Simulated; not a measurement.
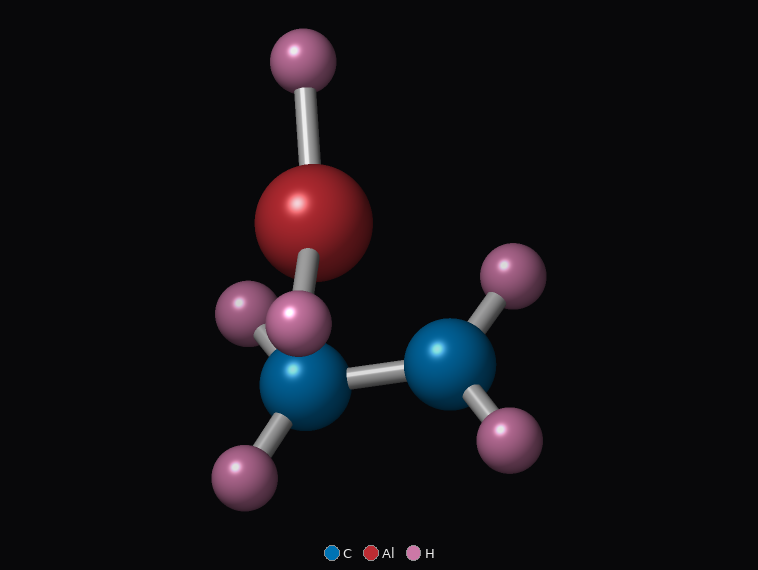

State: charge +1, singlet. The geometry was computed by an optimisation with PBE0-D4/def2-TZVP. No frequency run is at hand to confirm it as a minimum. Level of theory: RKS PBE0-D4/def2-TZVPP.

Computed properties:

The species is C₂H₆Al⁺.
- HOMO energy (Kohn–Sham orbital): −14.38 eV
- LUMO energy (Kohn–Sham orbital): −8.29 eV
- HOMO–LUMO gap: 6.09 eV
- dispersion correction: −9.0 kJ/mol

Time and hardware: the run behind this (9 atoms in its input) needed 1.4 s of wall time on 2 threads (processor not recorded). The program was a development build.
